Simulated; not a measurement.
## Single-point calculation, with input and output: AlGaAs$_{2}$

System: AlGaAs$_{2}$ (8 atoms in the cell).
Method: DFT, r2SCAN, plane waves, PAW.

The structure was built on a prototype by a generator; it need not be a known phase. The run did not end well. The geometry comes from this level: r2SCAN.

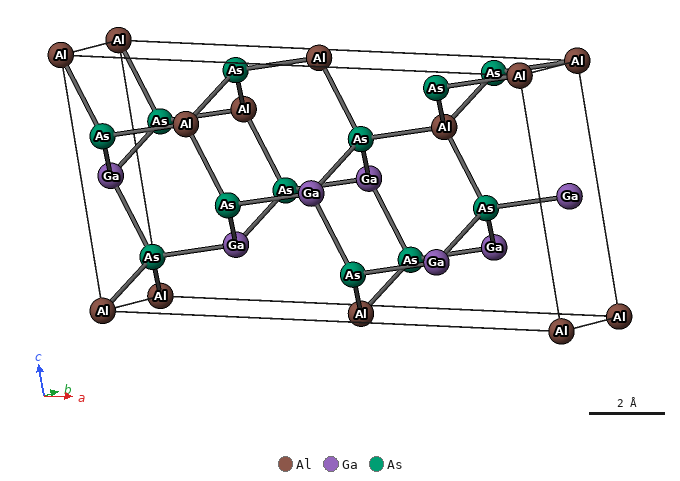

**Figure 1.** The input geometry (ball-and-stick view of the cell 2 times as large as that of the calculation, set on its symmetry axes, seen at an oblique angle). An atom can appear more than once, as a periodic image.

Input:
```yaml
crystal:
  lattice:
    - [6.6518993042, -2.0074981222, -0.0027341698]
    - [6.6518993042, 2.0074981222, -0.0027341698]
    - [-1.2122481557, 0.0, 6.8376668711]
  atoms:
    - { symbol: Al, position: [-8.33627e-05, -8.33627e-05, 0.0004205383] }
    - { symbol: Ga, position: [0.5000698293, 0.5000698293, 0.4993631324] }
    - { symbol: Al, position: [0.249831337, 0.249831337, 0.7503530346] }
    - { symbol: Ga, position: [0.7502061374, 0.7502061374, 0.2502212214] }
    - { symbol: As, position: [0.5625577881, 0.5625577881, 0.1869526556] }
    - { symbol: As, position: [0.0624148683, 0.0624148683, 0.6876666472] }
    - { symbol: As, position: [0.8123945772, 0.8123945772, 0.9371767785] }
    - { symbol: As, position: [0.3126088254, 0.3126088254, 0.4378459919] }
kpoints:
  mp_grid: { grid: [6, 6, 4] }
hamiltonian:
  xc: r2scan
scf:
  occupations: { method: fixed }
dielectric: {}
```

Machine: 4 threads of Intel Xeon @ 2.50GHz (Skylake/Cascade Lake), 189 GiB of memory available, shared host.

Launched with:
```bash
dft run input.yaml --threads 4 --pin off --max-ram 6451MiB --backend cpu --events-out ev --progress --plain --runs-dir out
```

Log:
```
Engine: dft, x86_64-unknown-linux-gnu
Pseudopotentials: kind: paw
Pseudopotential: Al, paw, valence charge 3, recommended cutoff 500 eV (meta_gga), Al.paw
Pseudopotential: Ga, paw, valence charge 13, recommended cutoff 500 eV (meta_gga), Ga.paw
Pseudopotential: As, paw, valence charge 15, recommended cutoff 500 eV (meta_gga), As.paw
Functional definition: r2SCAN
  parameter k0 = 0.174
  parameter k1 = 0.065
  parameter a1 = 4.9479
  exchange = r2scan_x(k0 = k0, k1 = k1, a1 = a1)
  correlation = r2scan_c
Crystal: 8 atoms, lattice volume = 182.603 Å³
Basis set: ecut = 500 eV, 4657 PW (Γ), exchange–correlation on 216×216×216 points (64 copies of the dense FFT grid, shifted against one another)
Bands: 56, of which v1, the nominal top of the filled ones, is band 46 counted from 1 (45 counted from 0)
Symmetry: 2 space group operations
k-points: 76 of 144 (irreducible under 1 space group operation, time reversal used)
Non-local potential: Al, projectors of the file, l = 0: 2, l = 1: 2, l = 2: 1
Non-local potential: Ga, projectors of the file, l = 0: 2, l = 1: 2, l = 2: 3, l = 3: 1
Non-local potential: As, projectors of the file, l = 0: 2, l = 1: 2, l = 2: 3, l = 3: 1
PAW form: soft (Blöchl's): semilocal exchange-correlation on the pseudo side does not see the compensation charge
PAW frozen core: Al, regenerated for the run's functional (the file was generated under x = pbe(κ = 0.804, μ = 0.2195149727645171), c = pbe(β = 0.06672455060314922))
PAW frozen core: Ga, regenerated for the run's functional (the file was generated under x = pbe(κ = 0.804, μ = 0.2195149727645171), c = pbe(β = 0.06672455060314922))
PAW frozen core: As, regenerated for the run's functional (the file was generated under x = pbe(κ = 0.804, μ = 0.2195149727645171), c = pbe(β = 0.06672455060314922))
PAW one-centre angular grid: Al, 302 points (default); XC on 160 Gauss nodes
PAW one-centre angular grid: Ga, 590 points (default); XC on 160 Gauss nodes
PAW one-centre angular grid: As, 590 points (default); XC on 160 Gauss nodes
Initial density: superposition of atomic densities (neutral atoms: chi_scale 0, normalization atom), corrected by the library's trained network
Initial wavefunctions: pseudopotential atomic-orbital guess
Functional: x = r2scan, c = r2scan; τ floored in thin density (d = 2e-4 eV/Å³)
SCF iter   1: F=—  HF=-28123.908043 eV  |F-HF|=—  |Δ(HF+E_count)|=         —  Δρ=6.07e-3  dr2=4.76e-2  dr2_τ=2.61e-2  ethr=1.77e-3  ⟨swp⟩=4.7  Hψ=13633  notcnv=0  defer=525
preconditioner: auto → Resta (q_TF=auto, 2.434 Å⁻¹)  ε∞=3.2  [insulator: Δε(μ)=1.627 eV  Ē_g=13.298 eV  n_scr=50 (ndim 8)  ℏωp=19.8 eV  f_vac=0.039  ε∞_Penn≈3.2]
SCF iter   2: F=—  HF=-28123.965690 eV  |F-HF|=—  |Δ(HF+E_count)|=   5.76e-2  Δρ=2.03e-3  dr2=8.92e-3  dr2_τ=1.14e-4  ethr=5.18e-5  ⟨swp⟩=3.0  Hψ=8744  notcnv=0  defer=608
SCF iter   3: F=—  HF=-28123.964433 eV  |F-HF|=—  |Δ(HF+E_count)|=   1.26e-3  Δρ=1.52e-3  dr2=3.38e-3  dr2_τ=2.53e-5  ethr=9.70e-6  ⟨swp⟩=2.0  Hψ=6090  notcnv=0  defer=608
SCF iter   4: F=—  HF=-28123.964302 eV  |F-HF|=—  |Δ(HF+E_count)|=   1.32e-4  Δρ=2.48e-4  dr2=1.04e-4  dr2_τ=3.47e-6  ethr=3.67e-6  ⟨swp⟩=2.5  Hψ=6479  notcnv=0  defer=608
SCF iter   5: F=—  HF=-28123.964279 eV  |F-HF|=—  |Δ(HF+E_count)|=   2.27e-5  Δρ=1.22e-4  dr2=2.50e-5  dr2_τ=4.55e-7  ethr=1.13e-7  ⟨swp⟩=2.0  Hψ=7458  notcnv=0  defer=587
SCF iter   6: F=—  HF=-28123.964289 eV  |F-HF|=—  |Δ(HF+E_count)|=   1.02e-5  Δρ=3.64e-5  dr2=3.82e-6  dr2_τ=4.03e-8  ethr=2.72e-8  ⟨swp⟩=2.9  Hψ=6928  notcnv=0  defer=300
SCF iter   7: F=—  HF=-28123.964274 eV  |F-HF|=—  |Δ(HF+E_count)|=   1.53e-5  Δρ=9.43e-6  dr2=2.60e-7  dr2_τ=1.38e-9  ethr=4.15e-9  ⟨swp⟩=2.0  Hψ=5057  notcnv=0  defer=294
SCF iter   8: F=—  HF=-28123.964274 eV  |F-HF|=—  |Δ(HF+E_count)|=   1.06e-7  Δρ=2.00e-6  dr2=1.07e-8  dr2_τ=1.62e-10  ethr=2.83e-10  ⟨swp⟩=2.0  Hψ=7458  notcnv=0  defer=294
SCF iter   9: F=—  HF=-28123.964274 eV  |F-HF|=—  |Δ(HF+E_count)|=   1.15e-9  Δρ=8.49e-7  dr2=1.90e-9  dr2_τ=1.62e-11  ethr=1.17e-11  ⟨swp⟩=2.0  Hψ=7458  notcnv=0  defer=294
SCF iter  10: F=—  HF=-28123.964274 eV  |F-HF|=—  |Δ(HF+E_count)|=  3.78e-10  Δρ=3.56e-7  dr2=3.17e-10  dr2_τ=3.91e-12  ethr=2.06e-12  ⟨swp⟩=2.0  Hψ=7458  notcnv=0  defer=294
SCF iter  11: F=-28123.964274 eV  HF=-28123.964274 eV  |F-HF|=2.55e-11  |Δ(HF+E_count)|=  1.13e-10  Δρ=1.12e-7  dr2=2.25e-11  dr2_τ=2.99e-13  ethr=1.00e-12  ⟨swp⟩=10.7  Hψ=19068  notcnv=0
SCF 1 converged in 11 iterations: F = -28123.964274 eV  dr2 = 2.25e-11
  greatest PAW one-centre occupation: 0.999 electrons in one spin orbital (limit 2), on the As atom at site 7 (counted from 0), in its partial waves of l = 2
```

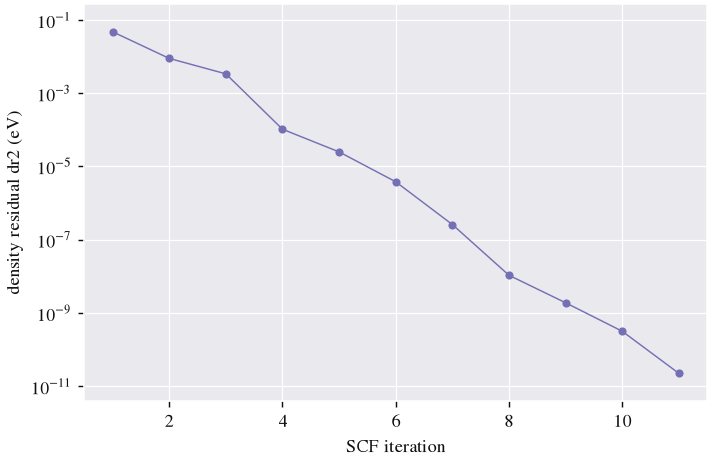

**Figure 2.** Convergence of the self-consistent field: density residual dr2 against the SCF iteration. The run ended after 11 iterations.

```
NSCF: frozen V_eff on 3 k-points
DFPT response loops at Γ: preconditioner auto → Resta (q_TF=auto, 2.434 Å⁻¹)  ε∞=6.0 (no band partly filled); β = 1.00, the filter's whole step (`scf.mixing.beta` (0.50) is not read by the response loops at its default; to damp them type it under 1.00, their step now; it binds the ground state too); Broyden in place of MSR1
```

Outcome:

| quantity | value |
| --- | --- |
| outcome | stopped at the time limit |
| space group (tolerance 0.01 Å) | Cm (8) |
| wall time | 4.6 min (CPU time 17 min) |
| peak memory | 5 GiB |

The run was cut off by its time limit, so the output is incomplete.
